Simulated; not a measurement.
```xyz
4
charge 0, multiplicity 1
Cl    0.4866    0.2837    1.9650
Sb    0.8059   -0.2239   -0.2908
Cl   -0.9431   -1.7537   -0.5120
Cl   -0.2930    1.6325   -1.1821
```

Geometry: moved along internal coordinates away from the minimum.

Work out the structure from the coordinates.

Formula SbCl3. Its SMILES string is `[Cl][Sb]([Cl])[Cl]`. Coordination: 1 Sb trigonal pyramidal.

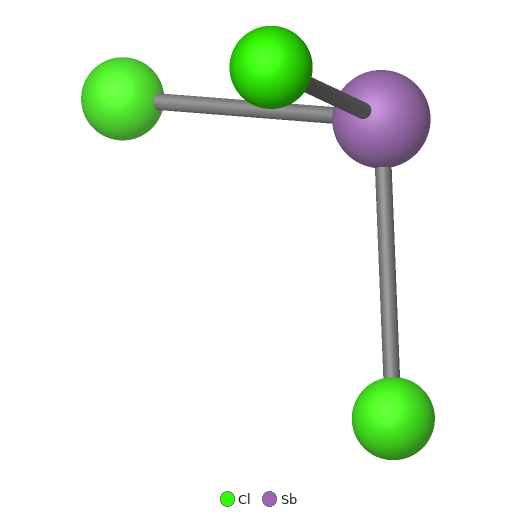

The picture comes from a calculation with the program.

Run time: the run behind this (4 atoms in its input) took 3.5 s of wall time on 4 threads (processor not recorded). The program was a development build.
